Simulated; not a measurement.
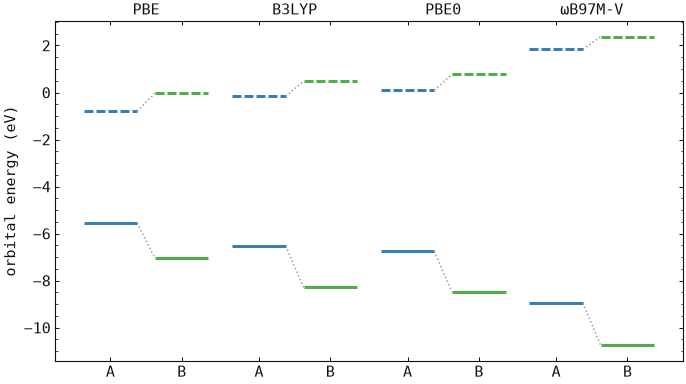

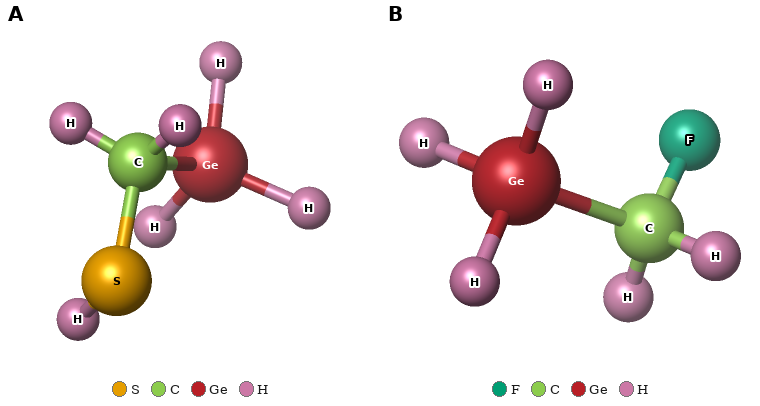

One change: A, CH₆GeS (SMILES S[CH2][GeH3]), becomes B, CH₅FGe (SMILES F[CH2][GeH3]). SH on C is replaced by F. HOMO (solid) and LUMO (dashed) computed in def2-TZVPP at PBE0-D4/def2-TZVP geometries, both minima by their frequencies, gas phase. Empty levels above zero depend strongly on the basis.

What does the change do to HOMO and LUMO?

PBE: the HOMO falls by 1.50 eV, the LUMO rises by 0.76 eV, and the separation goes from 4.76 to 7.02 eV. B3LYP: the HOMO falls by 1.76 eV, the LUMO rises by 0.64 eV, and the separation goes from 6.37 to 8.77 eV. PBE0: the HOMO falls by 1.75 eV, the LUMO rises by 0.68 eV, and the separation goes from 6.85 to 9.28 eV. ωB97M-V: the HOMO falls by 1.81 eV, the LUMO rises by 0.54 eV, and the separation goes from 10.79 to 13.14 eV.

Do the functionals agree on the effect?

They agree on the direction for both levels; the HOMO shift lies between −1.81 and −1.50 eV and the LUMO shift between 0.54 and 0.76 eV, while the separations themselves differ by up to 6.1 eV between functionals.
